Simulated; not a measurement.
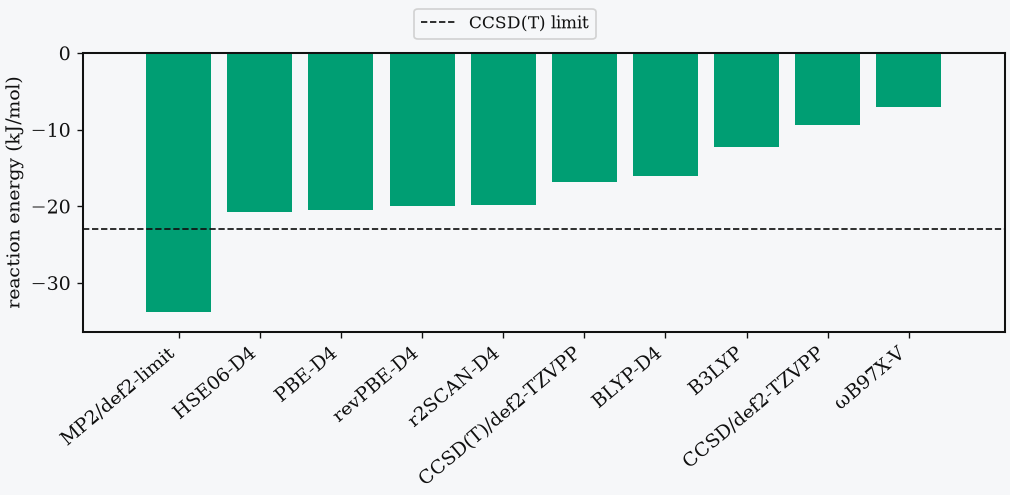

Electronic reaction energy of TiHOBrF₂ ([OH][Ti]([F])([F])[Br]) + HBr (Br) → TiBr₂F₂ ([F][Ti]([F])([Br])[Br]) + H₂O (O) (SMILES in brackets) at several levels (functionals in def2-TZVPP unless a basis is named), isolated molecules at PBE0-D4 triple-zeta geometries, minima by their frequencies, no zero-point or thermal terms. The line is frozen-core CCSD(T) at the basis limit (MP2 extrapolated from triple and quadruple zeta, plus CCSD(T) less MP2 in a smaller set). No dispersion term is added to B3LYP. The distance of CCSD(T)/def2-TZVPP and CCSD/def2-TZVPP to the limit includes basis error. The limit lies 6.1 kJ/mol from CCSD(T)/def2-TZVPP, so the line itself is uncertain by a part of that.

Question: Which level comes closest to the line (CCSD(T) limit), and which misses most?

Answer: Closest HSE06-D4 (−20.7 kJ/mol), against −22.9 kJ/mol; farthest ωB97X-V (−7.0 kJ/mol).

Question: Give the values.

Answer:
| level | kJ/mol | less CCSD(T) limit |
| --- | --- | --- |
| MP2/def2-limit | −33.7 | −10.8 |
| HSE06-D4 | −20.7 | 2.2 |
| PBE-D4 | −20.4 | 2.5 |
| revPBE-D4 | −20.0 | 2.9 |
| r2SCAN-D4 | −19.8 | 3.1 |
| CCSD(T)/def2-TZVPP | −16.8 | 6.1 |
| BLYP-D4 | −16.0 | 6.9 |
| B3LYP | −12.2 | 10.7 |
| CCSD/def2-TZVPP | −9.4 | 13.5 |
| ωB97X-V | −7.0 | 15.9 |
| CCSD(T) limit | −22.9 | 0.0 |

Caveats: no scalar relativity up to krypton; outer-core shells are correlated without core-valence functions, which makes the correlated values less sure.
